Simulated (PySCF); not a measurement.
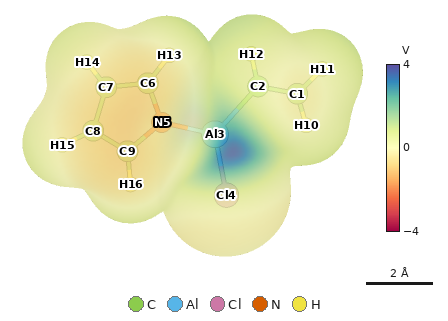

Figure. C6H7AlClN. The electrostatic potential painted on the density surface at 0.002 e/bohr³, seen at a tilt; red is negative and blue positive.

Geometry: GFN2-xTB.

Computed with CAM-B3LYP/def2-SVPD, SCF density, gas phase in PySCF 2.14.0.

```xyz
16

C     3.6292    0.4822   -0.2379
C     2.3181    0.7122   -0.2864
Al    1.0584   -0.6962    0.2857
Cl    1.6377   -2.5141    0.9554
N    -0.7344   -0.3236    0.2006
C    -1.3174    0.8477   -0.2278
C    -2.6733    0.7429   -0.1485
C    -2.9591   -0.5491    0.3513
C    -1.7639   -1.1711    0.5530
H     4.0241   -0.4632    0.1096
H     4.3706    1.2117   -0.5371
H     1.9863    1.6842   -0.6458
H    -0.7065    1.6683   -0.5566
H    -3.3915    1.4947   -0.4137
H    -3.9334   -0.9585    0.5359
H    -1.5525   -2.1593    0.9234
```

**Where is the surface potential most negative and most positive?**

The most negative region (about −1.0 V) lies over the π face of C7 and C8, the most positive (about +3.5 V) over Al3.

Run time: the TDDFT CAM-B3LYP/def2-SVPD run behind this (16 atoms in its input) took 2.3 min of wall time on one thread of Arm Neoverse N1, with a peak memory of 1.2 GiB. The host was shared, so the time is rough.
